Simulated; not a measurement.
# BClH3NSi: rigid scan of one bond length

How does the energy of BClH3NSi change as one bond is stretched? Wanted for BClH3NSi: a rigid scan of one bond length. SMILES: ClB1N[SiH2]1.

Program: an electronic-structure code, driven from Python. Level of theory: CAM-B3LYP/cc-pVDZ. These are calculated values, not measurements.

### Step 1. The structure

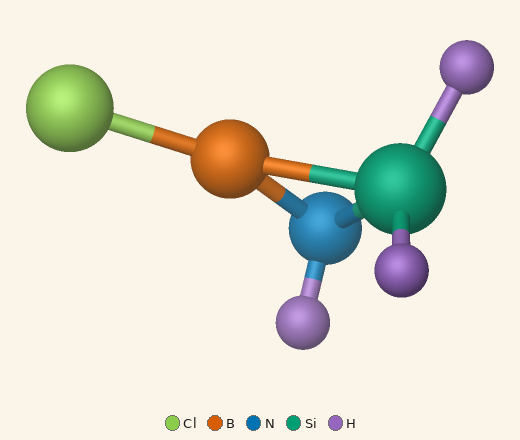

The structure that the script starts from, seen from a chosen angle (chlorine green, boron orange, nitrogen blue, silicon teal, hydrogen purple).

No structure file is read: the coordinates are typed or built in the script.

### Step 2. The code

bclh3nsi.py reads:

```python
"""Potential curve of BClH3NSi along one bond."""

import dft as az
from ase import Atoms
import matplotlib.pyplot as plt
import numpy as np


def main() -> None:
    atoms = Atoms(["Cl", "B", "N", "Si", "H", "H", "H"], positions=[
        [-0.2155, -2.1728, 1.8409],
        [-0.2155, -0.8869, 0.4699],
        [-0.1136, -0.5196, -1.0281],
        [-0.0539, 1.0133, -0.1879],
        [0.9138, -0.7184, -1.2952],
        [-1.4547, 1.6335, -0.0306],
        [1.2006, 1.583, 0.1853],
    ])
    system = az.Crystal.molecule_from_ase(atoms)

    symbols = [site.symbol for site in system.cartesian_sites]
    start = np.array([site.position_ang for site in system.cartesian_sites])
    axis = (start[5] - start[3]) / np.linalg.norm(start[5] - start[3])
    moving = [5]
    lengths, energies = [1.31, 1.42, 1.54, 1.69, 1.93, 2.31, 2.77, 3.39], []
    for length in lengths:
        xyz = start.copy()
        xyz[moving] += (length - np.linalg.norm(start[5] - start[3])) * axis
        point = az.Crystal.molecule()
        for symbol, xyz in zip(symbols, xyz):
            point = point.atom(symbol, xyz.tolist())
        calculation = (
            point.calculation()
            .basis(gaussian="cc-pVDZ")
            .functional("cam_b3lyp")
            .accuracy("medium")
            .spin("collinear")
        )
        rep = calculation.run(threads=1, backend="cpu").report
        energies.append(rep["free_energy_ev"])
        print(f"r = {length:6.3f} A  E = {energies[-1]:.5f} eV  <S^2> = {abs(rep['mean_field']['state']['spin_squared']):.3f}")

    print("energy above the lowest point (eV):", [round(e - min(energies), 3) for e in energies])
    plt.figure(figsize=(4.5, 3))
    plt.plot(lengths, np.array(energies) - min(energies), "o-")
    plt.xlabel("bond length (A)")
    plt.ylabel("E - E(min) (eV)")
    plt.tight_layout()
    plt.savefig("scan.png", dpi=100)


if __name__ == "__main__":
    main()
```

### Step 3. The run

Started as:

```sh
$ python bclh3nsi.py
```

Standard output:

```text
r =  1.310 A  E = -22613.24464 eV  <S^2> = 0.000
r =  1.420 A  E = -22613.55179 eV  <S^2> = 0.000
r =  1.540 A  E = -22613.55535 eV  <S^2> = 0.000
r =  1.690 A  E = -22613.27363 eV  <S^2> = 0.000
r =  1.930 A  E = -22612.52613 eV  <S^2> = 0.000
r =  2.310 A  E = -22611.23410 eV  <S^2> = 0.070
r =  2.770 A  E = -22610.41097 eV  <S^2> = 0.727
r =  3.390 A  E = -22610.13340 eV  <S^2> = 0.958
energy above the lowest point (eV): [0.311, 0.004, 0.0, 0.282, 1.029, 2.321, 3.144, 3.422]
```

Run time: 68 s. Hardware: 1 thread of Arm Neoverse V1, shared host; peak memory 0.36 GiB.

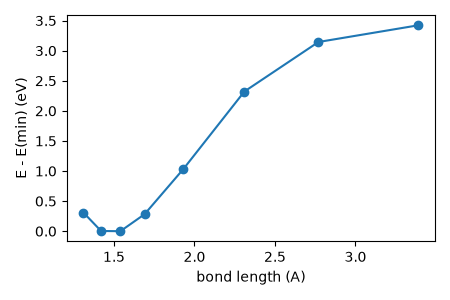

scan.png, as the script drew it.

Lines on the test bed's own set-up are left out of the output.

### Step 4. The engine's runs

From the records of these 8 runs:

| run | distance (Å) | energy from run 3 (eV) | <S²> | SCF cycles | CPU time (s) |
| --- | --- | --- | --- | --- | --- |
| 1 | 1.31 | 0.3107 | 0.00 | 22 | 5.4 |
| 2 | 1.42 | 0.0036 | 0.00 | 22 | 5.4 |
| 3 | 1.54 | 0.0000 | 0.00 | 22 | 5.3 |
| 4 | 1.69 | 0.2817 | 0.00 | 22 | 5.4 |
| 5 | 1.93 | 1.0292 | 0.00 | 22 | 5.3 |
| 6 | 2.31 | 2.3212 | 0.07 | 45 | 14 |
| 7 | 2.77 | 3.1444 | 0.73 | 63 | 13 |
| 8 | 3.39 | 3.4219 | 0.96 | 64 | 13 |

### Step 5. What came out

| quantity | value |
| --- | --- |
| runs compared | 8 |
| range of energy | 3.422 eV |
| lowest point, distance (Å) | 1.54 |

In words: The curve has its lowest point inside the range, at 1.54. The ends stand 0.311 and 3.42 eV above it. The distance scanned is the script's pair 3, 5. <S²> moves from 0.00 to 0.96: along the scan the mean field breaks spin symmetry. What to keep in mind:
- The rest of the molecule is held rigid at a force-field or estimated start geometry, and the basis set is modest; single-reference methods fail as a bond breaks.
